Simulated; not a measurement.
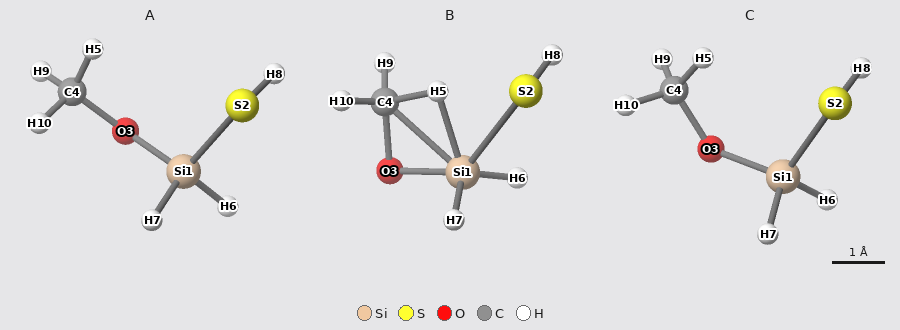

3 geometries from one relaxation of CH₆OSSi (started from a transition state, displaced along its imaginary mode), in shuffled order. A ball-and-stick model, seen at a tilt.

Level of theory: RKS PBE0-D4/def2-TZVP. Settings: force threshold 0.005 eV/Å; at most 200 steps.

**Put them in the order of the run, from the start to the converged end.**

B, C, A. They are steps 0, 5, 25, at +61.3 kcal/mol, +2.22 kcal/mol relative to the last. The energy falls by 61.3 kcal/mol in 20 accepted moves (25 points after the start). Largest force component: 1.6 eV/Å at the start, 0.002 eV/Å at the end. The line search rejected the trial steps at points 7, 15, 16, 18, 19 of the run, counted from 0. The largest move after the best rigid fit is that of H5, 1.21 Å. Largest moves by element: H 1.21 Å, O 1.04 Å, S 0.43 Å, Si 0.42 Å, C 0.32 Å. Some distances before and after: S2–H5 1.953 → 3.271 Å, Si1–H5 1.720 → 2.985 Å, Si1–C4 2.056 → 2.687 Å, Si1–S2 2.446 → 2.135 Å. Bonds break: Si1–H5 (1.72 → 2.98 Å). Among the angles between lasting bonds that change: Si1–O3–C4 82.0° → 123.6°, S2–Si1–O3 135.3° → 113.6°, S2–Si1–H6 94.2° → 111.3°. Among other motions, groups turn about O3–C4 by about 60°, Si1–O3 by about 55°. Cost: 53 s on 4 threads of Arm Neoverse V2, on a shared host.
